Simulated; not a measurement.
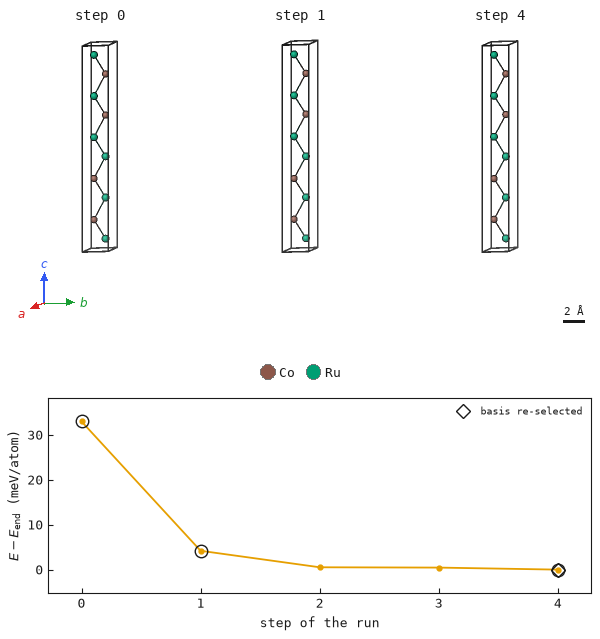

Frames of a relaxation of solid Co2Ru3 (a generated structure, set up in P6_3/mmc) (coarse preliminary run), marked on the history of the run. Style: ball-and-stick. Shown: the cell of the calculation, slightly off an axis.

Method: DFT PBE, scalar-relativistic, plane waves, PAW. Set-up: plane-wave cutoff 420 eV; k-point mesh 6 × 6 × 1; occupations gaussian; smearing width 0.1 eV; collinear spin; cell and atoms relaxed; force threshold 0.04 eV/Å; at most 70 steps.

**Describe the path.**

The largest moves relative to the cell, 0.032 Å, are those of Ru atoms. Largest moves by element: Ru 0.032 Å, Co 0.025 Å. The volume changes by +4.5 %, with a = b 2.613 → 2.669 Å (+2.1 %), c 20.643 → 20.684 Å (+0.2 %). Some distances before and after: Ru–Ru 2.557 → 2.630 Å, Co–Co 2.613 → 2.669 Å, Ru–Ru 2.613 → 2.669 Å, Co–Ru 2.557 → 2.574 Å. The space group stays P6_3/mmc (No. 194). Over 3 accepted moves (4 points after the start) the energy falls by 33.0 meV per atom. The largest force component goes from 0.84 to 0.0038 eV/Å. The pressure goes from 14.39 to 0.04 GPa. At 1 point the geometry stayed and the basis and grid were re-selected for the new cell (energy shift of 0.5 meV per atom at most each time). The run took 2.6 min on 1 thread of AMD EPYC (Zen 3) (shared host), peak memory 0.57 GiB. Energy changes below include the shifts from bases selected anew. From step 0 to 1: Ru atoms move most (0.04 Å), volume +6.2 %, energy −28.8 meV per atom. From step 1 to 4: volume −1.6 %, energy −4.2 meV per atom.

| step | E − E(0), meV/atom | largest force component, eV/Å | pressure, GPa | volume, Å³/atom | note |
| --- | --- | --- | --- | --- | --- |
| 0 | 0.00 | 0.8381 | 14.39 | 12.207 |  |
| 1 | -28.80 | 0.2057 | -4.48 | 12.970 |  |
| 2 | -32.47 | 0.0304 | -0.56 | 12.782 |  |
| 3 | -32.54 | 0.0037 | 0.01 | 12.757 |  |
| 4 | -32.99 | 0.0038 | 0.04 | 12.757 | same geometry, new basis |

Limits of the set-up: the k-point mesh may be coarse for a cell with partly filled bands.
